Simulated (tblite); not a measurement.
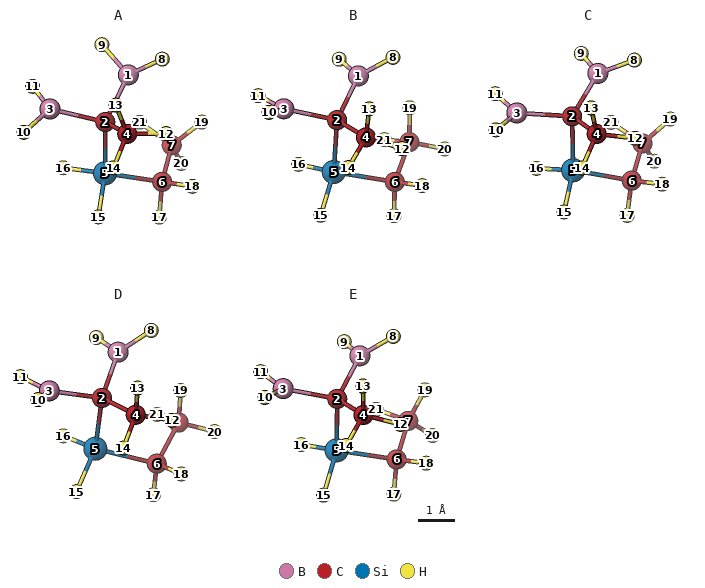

5 geometries from one relaxation of C$_{4}$H$_{14}$B$_{2}$Si, in shuffled order. A ball-and-stick model, seen from a free direction.

The calculation used tblite 0.8.0, GFN2-xTB geometry optimisation, gas phase. 

> Put them in the order of the run, from the start to the converged end.

A, C, E, B, D. They are steps 0, 21, 43, 77, 160, at +107.9 kJ/mol, +19.7 kJ/mol, +9.56 kJ/mol, +1.80 kJ/mol relative to the last. H20 moves most after the best rigid fit: 1.36 Å. Largest moves by element: H 1.36 Å, C 0.37 Å, Si 0.32 Å, B 0.31 Å. Among the contacts that change: C2–Si5 1.852 → 1.940 Å, B1–C2 1.608 → 1.551 Å, Si5–C6 1.853 → 1.908 Å, C2–B3 1.605 → 1.553 Å. Among the angles between lasting bonds that change: C2–B3–H11 114.4° → 121.1°, B3–C2–C4 108.8° → 114.5°, H8–B1–H9 113.1° → 118.9°. Among other motions, groups turn about C6–C7 by about 50°, C2–Si5 by about 25°. Over 160 geometry steps the energy falls by 107.9 kJ/mol. Cost: 4.3 s on 1 thread of Intel(R) Xeon(R) Processor @ 2.50GHz, on a shared host.
